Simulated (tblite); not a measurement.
Run report: C₃H₇FGeO₂, geometry relaxation (part 1 of 4)

The run: geometry relaxation of C₃H₇FGeO₂, SMILES FC[C@@H]1C[O][GeH2][O]1. Method and program: GFN2-xTB geometry optimisation, gas phase (tblite 0.8.0).

It belongs to a series of runs on one base structure; here: H on C replaced by CH2F.

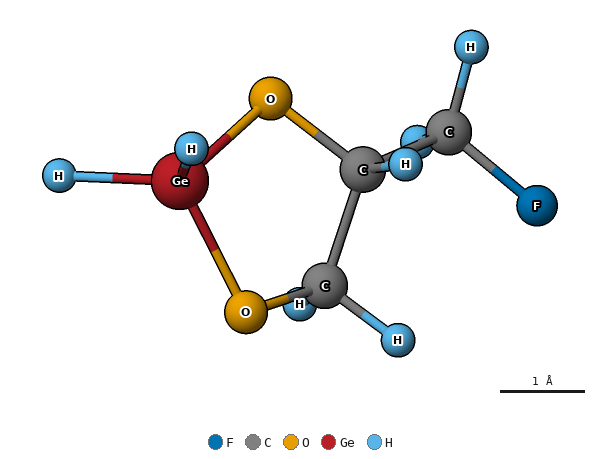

Figure 1. The input geometry (ball-and-stick view, seen at a tilt). Sticks mark near contacts.

### The input
```
{"job": {"kind": "relax", "xc": "GFN2-xTB", "basis": "xTB"}, "charge": 0, "multiplicity": 1}
F     -2.250100     0.407700     1.312000
C     -1.872300    -0.272400     0.158000
C     -0.335100    -0.291800     0.217400
C      0.238500     1.083600     0.208100
O      1.617400     0.983900     0.229300
Ge     1.894700    -0.525100    -0.693100
O      0.165800    -0.998500    -0.883300
H     -2.193400    -1.314400     0.170800
H     -2.239100     0.296800    -0.702100
H     -0.070800    -0.800000     1.168800
H     -0.155200     1.742600    -0.563400
H     -0.041600     1.540200     1.193400
H      2.672200    -1.540900     0.213800
H      2.568400    -0.312200    -2.052000
```

The first line tells a small driver script what to run in tblite; the rest is the geometry in Å.

Machine: 1 CPU thread, shared host.

Command:
```bash
OMP_NUM_THREADS=1 python <driver script> task.json out
```

### What the program printed
```
step      E/eV     max force
  0    -674.86012    2.993
  1    -675.05157    1.038
  2    -675.12425    0.833
  3    -675.18170    0.465
  4    -675.19772    0.301
  5    -675.21354    0.337
  6    -675.22350    0.324
  7    -675.23568    0.275
  8    -675.24286    0.213
  9    -675.24731    0.194
 10    -675.25122    0.183
 11    -675.25626    0.255
 12    -675.26244    0.316
 13    -675.26892    0.255
 14    -675.27465    0.150
 15    -675.28014    0.209
 16    -675.28701    0.346
 17    -675.29518    0.401
 18    -675.30217    0.309
 19    -675.30715    0.181
 20    -675.31198    0.264
 21    -675.31792    0.332
 22    -675.32440    0.305
 23    -675.32995    0.184
 24    -675.33376    0.159
 25    -675.33654    0.157
 26    -675.33968    0.152
 27    -675.34282    0.126
 28    -675.34492    0.101
 29    -675.34596    0.092
 30    -675.34672    0.074
 31    -675.34745    0.064
 32    -675.34810    0.063
 33    -675.34873    0.064
 34    -675.34936    0.051
 35    -675.34991    0.058
 36    -675.35036    0.057
 37    -675.35077    0.046
 38    -675.35114    0.050
 39    -675.35155    0.047
 40    -675.35201    0.057
 41    -675.35242    0.051
 42    -675.35275    0.048
 43    -675.35303    0.043
 44    -675.35328    0.053
 45    -675.35348    0.042
 46    -675.35362    0.029
 47    -675.35372    0.029
 48    -675.35385    0.037
 49    -675.35403    0.049
 50    -675.35423    0.044
 51    -675.35442    0.034
 52    -675.35461    0.033
 53    -675.35487    0.054
 54    -675.35528    0.073
 55    -675.35584    0.074
 56    -675.35645    0.062
 57    -675.35694    0.053
 58    -675.35723    0.037
 59    -675.35740    0.032
 60    -675.35754    0.033
 61    -675.35766    0.028
 62    -675.35776    0.029
 63    -675.35788    0.037
 64    -675.35801    0.034
 65    -675.35816    0.028
 66    -675.35827    0.029
 67    -675.35835    0.025
 68    -675.35840    0.020
 69    -675.35845    0.017
 70    -675.35849    0.019
 71    -675.35852    0.016
 72    -675.35854    0.013
 73    -675.35856    0.014
 74    -675.35858    0.013
 75    -675.35861    0.013
 76    -675.35863    0.013
 77    -675.35865    0.012
 78    -675.35867    0.012
 79    -675.35869    0.012
 80    -675.35871    0.014
 81    -675.35873    0.014
 82    -675.35876    0.014
 83    -675.35878    0.013
 84    -675.35881    0.012
 85    -675.35883    0.014
 86    -675.35885    0.009
```

### Trajectory as extended XYZ (Å, eV, eV/Å), 57 of the 87 frames kept, from step=0 to step=86
```
14
Properties=species:S:1:pos:R:3:forces:R:3 step=0 energy=-674.86012
F    -2.2501    0.4077    1.3120   -0.4010  -0.5560  -0.5370
C    -1.8723   -0.2724    0.1580    0.8340   0.4070   0.5330
C    -0.3351   -0.2918    0.2174   -1.6850  -0.6150  -0.1030
C     0.2385    1.0836    0.2081   -0.8840   1.4950   2.4380
O     1.6174    0.9839    0.2293    0.7450  -0.6320  -0.9130
Ge    1.8947   -0.5251   -0.6931    1.4380  -0.7830  -0.4390
O     0.1658   -0.9985   -0.8833    0.9570   0.1950   0.0920
H    -2.1934   -1.3144    0.1708   -0.5140   0.1980   0.1230
H    -2.2391    0.2968   -0.7021   -0.0540  -0.1810   0.1150
H    -0.0708   -0.8000    1.1688    0.0370   0.2490  -0.2420
H    -0.1552    1.7426   -0.5634    0.0680  -0.2130  -0.3880
H    -0.0416    1.5402    1.1934    0.0190   0.0680  -0.5430
H     2.6722   -1.5409    0.2138   -0.3490   0.4100  -0.3470
H     2.5684   -0.3122   -2.0520   -0.2110  -0.0430   0.2110
14
Properties=species:S:1:pos:R:3:forces:R:3 step=2 energy=-675.12425
F    -2.2652    0.3918    1.2990   -0.4120  -0.1820  -0.0020
C    -1.8598   -0.2672    0.1670   -0.2780  -0.1620  -0.1610
C    -0.3665   -0.3008    0.2164    0.4000   0.2400   0.0670
C     0.2219    1.1116    0.2578    0.1870  -0.2420  -0.2240
O     1.6302    0.9644    0.2013   -0.1840  -0.2690  -0.3940
Ge    1.9371   -0.5479   -0.7053    0.3910  -0.1840  -0.1040
O     0.1953   -0.9890   -0.8773    0.4750   0.2770   0.2080
H    -2.2109   -1.3044    0.1750   -0.4240   0.1840   0.0790
H    -2.2398    0.2900   -0.6969   -0.0150  -0.1150   0.0560
H    -0.0711   -0.7929    1.1608   -0.0610   0.0630  -0.0810
H    -0.1517    1.7339   -0.5707    0.1120  -0.2360   0.1260
H    -0.0443    1.5519    1.1946   -0.0880   0.5420   0.6270
H     2.6617   -1.5282    0.2028   -0.0720   0.1180  -0.1210
H     2.5623   -0.3137   -2.0468   -0.0320  -0.0350  -0.0770
14
Properties=species:S:1:pos:R:3:forces:R:3 step=3 energy=-675.18170
F    -2.2831    0.3803    1.2940   -0.3420  -0.0660   0.0960
C    -1.8636   -0.2701    0.1655   -0.1410  -0.1230  -0.1320
C    -0.3664   -0.2970    0.2180    0.4050   0.2160   0.0730
C     0.2212    1.1148    0.2698    0.2350  -0.2180  -0.2090
O     1.6294    0.9489    0.1789   -0.1350   0.0030  -0.0920
Ge    1.9652   -0.5622   -0.7131   -0.1840   0.1820  -0.0130
O     0.2208   -0.9770   -0.8688    0.2000   0.1260   0.0950
H    -2.2301   -1.2948    0.1790   -0.3630  -0.0610   0.0230
H    -2.2404    0.2839   -0.6931   -0.0750   0.0080  -0.1290
H    -0.0731   -0.7883    1.1552   -0.0330  -0.0370   0.1090
H    -0.1470    1.7236   -0.5696    0.0540  -0.1370   0.1760
H    -0.0481    1.5727    1.2140    0.1420   0.2630   0.1730
H     2.6555   -1.5198    0.1949    0.1550  -0.1340   0.1000
H     2.5590   -0.3154   -2.0470    0.0830  -0.0220  -0.2710
14
Properties=species:S:1:pos:R:3:forces:R:3 step=5 energy=-675.21354
F    -2.3098    0.3691    1.2931   -0.1550  -0.0880  -0.0840
C    -1.8685   -0.2756    0.1611   -0.0180  -0.0010   0.0140
C    -0.3563   -0.2889    0.2236   -0.1550  -0.1130   0.1230
C     0.2291    1.1126    0.2756    0.0300   0.0860   0.1220
O     1.6274    0.9428    0.1630    0.1650   0.2070   0.0930
Ge    1.9731   -0.5610   -0.7192   -0.0250   0.1150  -0.0240
O     0.2431   -0.9654   -0.8604   -0.1150  -0.0060   0.0210
H    -2.2589   -1.2934    0.1817   -0.1490  -0.0410  -0.0480
H    -2.2448    0.2810   -0.6981   -0.0270  -0.0080  -0.0840
H    -0.0752   -0.7876    1.1588   -0.0010  -0.0440   0.1510
H    -0.1425    1.7120   -0.5617   -0.0320   0.0060   0.0470
H    -0.0396    1.5938    1.2258    0.2810  -0.0020  -0.1860
H     2.6607   -1.5223    0.1959    0.1450  -0.0740   0.0410
H     2.5614   -0.3176   -2.0613    0.0570  -0.0370  -0.1870
14
Properties=species:S:1:pos:R:3:forces:R:3 step=6 energy=-675.22350
F    -2.3230    0.3633    1.2913   -0.0940  -0.0760  -0.1290
C    -1.8713   -0.2779    0.1594   -0.0230   0.0150   0.0400
C    -0.3545   -0.2879    0.2284   -0.2560  -0.1570   0.1130
C     0.2335    1.1126    0.2786   -0.0300   0.1110   0.1550
O     1.6297    0.9455    0.1597    0.2090   0.2060   0.1110
Ge    1.9743   -0.5574   -0.7216    0.1030   0.0380  -0.0260
O     0.2483   -0.9614   -0.8568   -0.1970  -0.0380   0.0280
H    -2.2727   -1.2939    0.1816   -0.0480   0.0030  -0.0790
H    -2.2471    0.2799   -0.7020    0.0130  -0.0350  -0.0310
H    -0.0761   -0.7885    1.1636   -0.0050  -0.0400   0.1360
H    -0.1416    1.7079   -0.5574   -0.0570   0.0490  -0.0100
H    -0.0303    1.6016    1.2264    0.2700  -0.0350  -0.1750
H     2.6662   -1.5252    0.1976    0.0960   0.0070  -0.0340
H     2.5638   -0.3193   -2.0711    0.0190  -0.0490  -0.1000
14
Properties=species:S:1:pos:R:3:forces:R:3 step=8 energy=-675.24286
F    -2.3562    0.3488    1.2820   -0.0440   0.0240  -0.0790
C    -1.8809   -0.2834    0.1565   -0.0180   0.0120   0.0320
C    -0.3591   -0.2907    0.2443   -0.1080  -0.0330   0.0540
C     0.2427    1.1139    0.2873   -0.0430   0.0190   0.0130
O     1.6425    0.9605    0.1584    0.0470   0.0000   0.0270
Ge    1.9824   -0.5479   -0.7275    0.1270  -0.0470  -0.0020
O     0.2484   -0.9549   -0.8465   -0.1330  -0.0650   0.0770
H    -2.3027   -1.2944    0.1761    0.1220   0.0240  -0.1280
H    -2.2500    0.2752   -0.7111    0.0830  -0.0560   0.0340
H    -0.0792   -0.7928    1.1810   -0.0590  -0.0170   0.0550
H    -0.1428    1.7020   -0.5485   -0.0540   0.0560  -0.0430
H     0.0028    1.6183    1.2239    0.1320   0.0030   0.0510
H     2.6823   -1.5293    0.1973    0.0110   0.1420  -0.1580
H     2.5691   -0.3257   -2.0955   -0.0610  -0.0620   0.0700
14
Properties=species:S:1:pos:R:3:forces:R:3 step=9 energy=-675.24731
F    -2.3649    0.3461    1.2779   -0.0620   0.0560  -0.0240
C    -1.8837   -0.2844    0.1566    0.0050   0.0070   0.0090
C    -0.3627   -0.2924    0.2496    0.0200   0.0400   0.0350
C     0.2440    1.1145    0.2891   -0.0110  -0.0130  -0.0340
O     1.6468    0.9647    0.1595   -0.0490  -0.0860  -0.0260
Ge    1.9865   -0.5463   -0.7287    0.0050  -0.0220   0.0070
O     0.2443   -0.9552   -0.8422   -0.0310  -0.0580   0.0870
H    -2.3066   -1.2943    0.1715    0.1250  -0.0090  -0.1180
H    -2.2487    0.2728   -0.7126    0.0800  -0.0320   0.0090
H    -0.0813   -0.7944    1.1868   -0.0780  -0.0030   0.0300
H    -0.1446    1.7023   -0.5474   -0.0300   0.0250  -0.0100
H     0.0144    1.6219    1.2240    0.0770   0.0230   0.1050
H     2.6868   -1.5271    0.1936    0.0190   0.1290  -0.1440
H     2.5690   -0.3288   -2.0999   -0.0680  -0.0570   0.0740
14
Properties=species:S:1:pos:R:3:forces:R:3 step=11 energy=-675.25626
F    -2.3846    0.3453    1.2691   -0.0720   0.0430   0.0240
C    -1.8871   -0.2851    0.1575    0.0440   0.0140  -0.0330
C    -0.3681   -0.2927    0.2613    0.1460   0.1030   0.0190
C     0.2453    1.1160    0.2920    0.0380  -0.0200  -0.0110
O     1.6508    0.9657    0.1591   -0.1340  -0.1360  -0.0960
Ge    1.9915   -0.5443   -0.7307   -0.2520   0.0340  -0.0140
O     0.2362   -0.9601   -0.8289    0.1340  -0.0330   0.0830
H    -2.3043   -1.2954    0.1554    0.0930  -0.0610  -0.0490
H    -2.2409    0.2673   -0.7156    0.0490   0.0450  -0.0710
H    -0.0907   -0.7970    1.1992   -0.0740   0.0380   0.0190
H    -0.1495    1.7042   -0.5455    0.0190  -0.0350   0.0780
H     0.0399    1.6289    1.2298   -0.0140   0.0130   0.0740
H     2.6967   -1.5150    0.1779    0.0840   0.0250  -0.0340
H     2.5640   -0.3381   -2.1027   -0.0600  -0.0300   0.0090
14
Properties=species:S:1:pos:R:3:forces:R:3 step=12 energy=-675.26244
F    -2.4015    0.3456    1.2624   -0.0450  -0.0050   0.0000
C    -1.8882   -0.2850    0.1576    0.0510   0.0240  -0.0580
C    -0.3696   -0.2907    0.2707    0.1150   0.0830   0.0190
C     0.2467    1.1174    0.2950    0.0440  -0.0080   0.0420
O     1.6509    0.9627    0.1560   -0.1080  -0.0880  -0.1050
Ge    1.9898   -0.5426   -0.7328   -0.3130   0.0210  -0.0390
O     0.2335   -0.9650   -0.8163    0.1600  -0.0160   0.0740
H    -2.2997   -1.2976    0.1416    0.0810  -0.0540   0.0100
H    -2.2334    0.2640   -0.7195    0.0340   0.0860  -0.1020
H    -0.0999   -0.7978    1.2091   -0.0500   0.0690   0.0300
H    -0.1529    1.7048   -0.5424    0.0360  -0.0510   0.1210
H     0.0591    1.6344    1.2361   -0.0660  -0.0130   0.0170
H     2.7063   -1.5045    0.1644    0.1220  -0.0400   0.0380
H     2.5583   -0.3461   -2.1042   -0.0600  -0.0070  -0.0470
14
Properties=species:S:1:pos:R:3:forces:R:3 step=14 energy=-675.27465
F    -2.4379    0.3439    1.2465    0.0410  -0.1030  -0.0970
C    -1.8884   -0.2834    0.1541    0.0280   0.0340  -0.0960
C    -0.3699   -0.2837    0.2917   -0.0620  -0.0240   0.0260
C     0.2513    1.1199    0.3052    0.0110   0.0000   0.1000
O     1.6475    0.9540    0.1440    0.0460   0.0920  -0.0490
Ge    1.9731   -0.5408   -0.7401   -0.0670  -0.1200  -0.0510
O     0.2348   -0.9754   -0.7860   -0.0040  -0.0150   0.0530
H    -2.2858   -1.3032    0.1148    0.0710   0.0250   0.0860
H    -2.2159    0.2620   -0.7326    0.0260   0.1040  -0.0820
H    -0.1208   -0.7950    1.2318    0.0090   0.1060   0.0690
H    -0.1580    1.7037   -0.5292    0.0180  -0.0120   0.1240
H     0.0941    1.6450    1.2495   -0.1340  -0.0530  -0.0420
H     2.7327   -1.4848    0.1388    0.1080  -0.0610   0.0760
H     2.5424   -0.3626   -2.1108   -0.0910   0.0290  -0.1160
14
Properties=species:S:1:pos:R:3:forces:R:3 step=15 energy=-675.28014
F    -2.4521    0.3406    1.2376    0.0600  -0.1070  -0.1150
C    -1.8876   -0.2818    0.1497    0.0140   0.0270  -0.0900
C    -0.3703   -0.2805    0.3010   -0.1020  -0.0570   0.0230
C     0.2538    1.1204    0.3116   -0.0040  -0.0090   0.0700
O     1.6463    0.9519    0.1370    0.1030   0.1330  -0.0140
Ge    1.9629   -0.5433   -0.7445    0.1360  -0.1560  -0.0260
O     0.2363   -0.9802   -0.7716   -0.1200  -0.0400   0.0400
H    -2.2776   -1.3051    0.1060    0.0590   0.0540   0.0760
H    -2.2077    0.2643   -0.7406    0.0300   0.0810  -0.0510
H    -0.1296   -0.7906    1.2430    0.0210   0.1000   0.0860
H    -0.1594    1.7026   -0.5198   -0.0120   0.0290   0.0850
H     0.1043    1.6482    1.2548   -0.1350  -0.0560  -0.0150
H     2.7469   -1.4783    0.1302    0.0660  -0.0320   0.0480
H     2.5331   -0.3687   -2.1165   -0.1150   0.0320  -0.1160
14
Properties=species:S:1:pos:R:3:forces:R:3 step=17 energy=-675.29518
F    -2.4904    0.3261    1.2059    0.0310  -0.0170  -0.0660
C    -1.8848   -0.2762    0.1316   -0.0030  -0.0030  -0.0140
C    -0.3750   -0.2741    0.3291   -0.0220  -0.0500  -0.0080
C     0.2619    1.1206    0.3315    0.0030  -0.0130  -0.0650
O     1.6484    0.9530    0.1162    0.0880   0.0480   0.0270
Ge    1.9446   -0.5582   -0.7574    0.3900  -0.0570   0.0750
O     0.2318   -0.9976   -0.7276   -0.1650  -0.0990   0.0140
H    -2.2513   -1.3077    0.0838   -0.0100   0.0650  -0.0260
H    -2.1820    0.2753   -0.7666    0.0430  -0.0080   0.0280
H    -0.1541   -0.7722    1.2813    0.0010   0.0580   0.0830
H    -0.1652    1.7022   -0.4882   -0.0740   0.1150  -0.0250
H     0.1260    1.6541    1.2710   -0.0840  -0.0670   0.0730
H     2.7914   -1.4612    0.1078   -0.0310   0.0120  -0.0100
H     2.4979   -0.3847   -2.1407   -0.1680   0.0180  -0.0870
14
Properties=species:S:1:pos:R:3:forces:R:3 step=18 energy=-675.30217
F    -2.5105    0.3179    1.1869   -0.0050   0.0420  -0.0160
C    -1.8831   -0.2729    0.1214    0.0050  -0.0160   0.0300
C    -0.3780   -0.2717    0.3444    0.0550  -0.0200  -0.0260
C     0.2663    1.1206    0.3410    0.0120  -0.0020  -0.1130
O     1.6515    0.9546    0.1056    0.0180  -0.0270   0.0340
Ge    1.9428   -0.5674   -0.7626    0.2890   0.0400   0.1020
O     0.2255   -1.0099   -0.7029   -0.0160  -0.0930   0.0150
H    -2.2364   -1.3079    0.0707   -0.0550   0.0430  -0.0790
H    -2.1666    0.2813   -0.7804    0.0450  -0.0430   0.0530
H    -0.1678   -0.7606    1.3044   -0.0170   0.0410   0.0500
H    -0.1702    1.7049   -0.4713   -0.0700   0.1210  -0.0490
H     0.1361    1.6552    1.2814   -0.0400  -0.0890   0.0730
H     2.8154   -1.4515    0.0952   -0.0410  -0.0040  -0.0050
H     2.4743   -0.3930   -2.1560   -0.1790   0.0070  -0.0680
14
Properties=species:S:1:pos:R:3:forces:R:3 step=20 energy=-675.31198
F    -2.5362    0.3109    1.1613   -0.0250   0.0800   0.0360
C    -1.8791   -0.2690    0.1103    0.0250  -0.0250   0.0450
C    -0.3794   -0.2699    0.3625    0.0880   0.0050  -0.0370
C     0.2716    1.1216    0.3484   -0.0110   0.0070  -0.0720
O     1.6552    0.9539    0.0936   -0.0620  -0.0400   0.0410
Ge    1.9514   -0.5767   -0.7642   -0.0650   0.1400   0.0380
O     0.2203   -1.0315   -0.6691    0.2570  -0.0220   0.0540
H    -2.2180   -1.3062    0.0482   -0.1110  -0.0040  -0.0990
H    -2.1430    0.2871   -0.7954    0.0340  -0.0420   0.0350
H    -0.1871   -0.7424    1.3364   -0.0160   0.0320  -0.0260
H    -0.1801    1.7154   -0.4518   -0.0010   0.0600  -0.0210
H     0.1465    1.6493    1.2974    0.0280  -0.1180  -0.0230
H     2.8453   -1.4392    0.0787    0.0210  -0.0630   0.0520
H     2.4319   -0.4039   -2.1784   -0.1610  -0.0090  -0.0250
14
Properties=species:S:1:pos:R:3:forces:R:3 step=22 energy=-675.32440
F    -2.5633    0.3093    1.1347    0.0690   0.0240   0.0020
C    -1.8722   -0.2667    0.1015    0.0100  -0.0260  -0.0130
C    -0.3751   -0.2691    0.3779   -0.0290  -0.0230  -0.0140
C     0.2754    1.1232    0.3499   -0.0520  -0.0110   0.0560
O     1.6558    0.9515    0.0845   -0.0490   0.0840   0.0430
Ge    1.9635   -0.5775   -0.7617   -0.2520   0.0740  -0.0620
O     0.2348   -1.0586   -0.6269    0.2760   0.0560   0.1170
H    -2.2077   -1.3028    0.0156   -0.1130  -0.0250  -0.0360
H    -2.1134    0.2901   -0.8079    0.0100   0.0110  -0.0190
H    -0.2088   -0.7177    1.3695    0.0270   0.0130  -0.0930
H    -0.1918    1.7341   -0.4330    0.0910  -0.0490   0.0250
H     0.1566    1.6304    1.3138    0.0710  -0.0680  -0.1080
H     2.8784   -1.4311    0.0655    0.0510  -0.0370   0.0380
H     2.3670   -0.4156   -2.2057   -0.1090  -0.0250   0.0620
14
Properties=species:S:1:pos:R:3:forces:R:3 step=23 energy=-675.32995
F    -2.5721    0.3098    1.1245    0.1240  -0.0110  -0.0250
C    -1.8692   -0.2669    0.0980   -0.0070  -0.0280  -0.0570
C    -0.3729   -0.2694    0.3829   -0.0750  -0.0330   0.0000
C     0.2758    1.1232    0.3504   -0.0460  -0.0240   0.0810
O     1.6547    0.9523    0.0822   -0.0130   0.1280   0.0330
Ge    1.9652   -0.5753   -0.7612   -0.1660   0.0100  -0.0480
O     0.2489   -1.0683   -0.6073    0.1360   0.0430   0.1160
H    -2.2084   -1.3013    0.0015   -0.0910  -0.0180   0.0010
H    -2.1014    0.2910   -0.8124    0.0000   0.0350  -0.0390
H    -0.2164   -0.7071    1.3800    0.0420  -0.0110  -0.0780
H    -0.1945    1.7414   -0.4255    0.0960  -0.0770   0.0250
H     0.1612    1.6203    1.3185    0.0640  -0.0090  -0.0780
H     2.8918   -1.4296    0.0619    0.0180   0.0230  -0.0160
H     2.3366   -0.4205   -2.2158   -0.0820  -0.0270   0.0870
14
Properties=species:S:1:pos:R:3:forces:R:3 step=25 energy=-675.33654
F    -2.5839    0.3075    1.1068    0.1460  -0.0310  -0.0490
C    -1.8670   -0.2682    0.0885   -0.0110  -0.0190  -0.0750
C    -0.3740   -0.2697    0.3940   -0.0370  -0.0290   0.0050
C     0.2764    1.1219    0.3569    0.0120  -0.0190   0.0270
O     1.6531    0.9585    0.0776    0.0180   0.0630   0.0000
Ge    1.9590   -0.5735   -0.7636    0.0730  -0.0130   0.0580
O     0.2679   -1.0804   -0.5722   -0.0940  -0.0390   0.0490
H    -2.2108   -1.3012   -0.0194   -0.0530   0.0110   0.0220
H    -2.0838    0.2942   -0.8235   -0.0080   0.0320  -0.0310
H    -0.2278   -0.6949    1.3953    0.0150  -0.0460  -0.0050
H    -0.1943    1.7451   -0.4118    0.0330  -0.0560  -0.0090
H     0.1765    1.6127    1.3250    0.0120   0.0670   0.0370
H     2.9140   -1.4213    0.0505   -0.0490   0.1000  -0.0890
H     2.2940   -0.4311   -2.2262   -0.0570  -0.0210   0.0600
```

Time and hardware: the GFN2-xTB geometry optimisation behind this (14 atoms in its input) took 0.71 s on one thread of Intel Xeon Platinum 8375C, with a peak memory of 0.18 GiB. The machine was shared with other jobs, which can slow a run.
